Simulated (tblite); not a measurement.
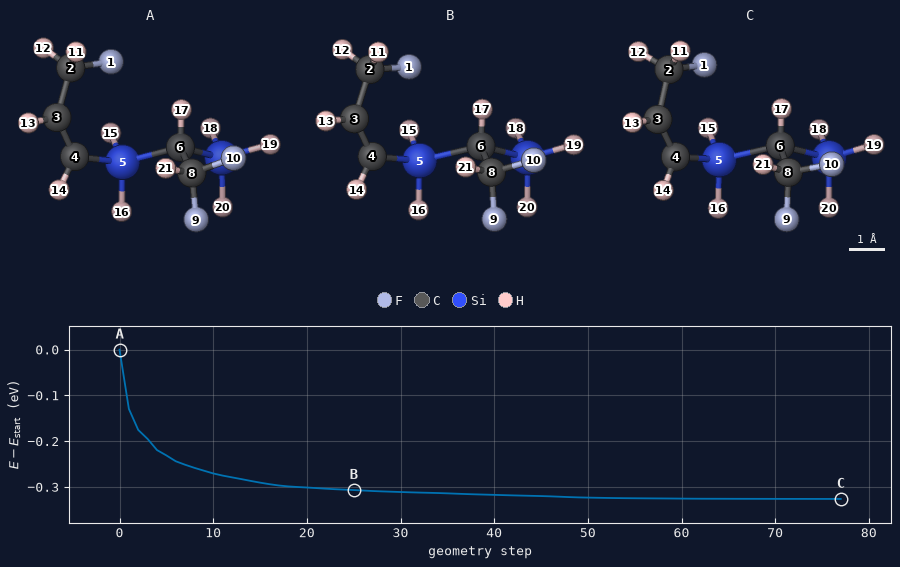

Frames of a relaxation of C5H11F3Si2, marked on the history of the run. Style: ball-and-stick. Shown from a free direction.

Level of theory: tblite 0.8.0, GFN2-xTB geometry optimisation, gas phase. 

Describe the path.

Answer. After 77 geometry steps the energy has fallen by 0.326 eV. An F atom moves most after the best rigid fit: 0.33 Å. By element the largest moves are F 0.33 Å, H 0.27 Å, Si 0.21 Å, C 0.16 Å. Near-neighbour distances that change, for instance: C–Si 1.848 → 1.911 Å, C–Si 1.851 → 1.892 Å, C–C 1.358 → 1.325 Å, H–Si 1.494 → 1.463 Å. Bond angles that change, for instance: Si–C–Si 104.6° → 113.6°, C–C–H 115.8° → 121.6°, C–Si–H 108.1° → 113.3°. Cost: 1.4 s on 1 thread of Arm Neoverse N1 (shared host). From step 0 to 25: an F atom moves most (0.19 Å), energy −0.307 eV. From step 25 to 77: an H atom moves most (0.24 Å), energy −0.019 eV.

| step | E − E(0), eV |
| --- | --- |
| 0 | 0.0000 |
| 1 | -0.1295 |
| 2 | -0.1754 |
| 3 | -0.1950 |
| 4 | -0.2193 |
| 5 | -0.2309 |
| 6 | -0.2437 |
| 7 | -0.2513 |
| 8 | -0.2581 |
| 9 | -0.2643 |
| 10 | -0.2703 |
| 14 | -0.2866 |
| 17 | -0.2966 |
| 21 | -0.3023 |
| 24 | -0.3057 |
| 28 | -0.3095 |
| 31 | -0.3115 |
| 35 | -0.3138 |
| 38 | -0.3160 |
| 42 | -0.3182 |
| 45 | -0.3197 |
| 49 | -0.3226 |
| 52 | -0.3238 |
| 56 | -0.3247 |
| 59 | -0.3251 |
| 63 | -0.3256 |
| 66 | -0.3257 |
| 70 | -0.3259 |
| 73 | -0.3259 |
| 77 | -0.3260 |
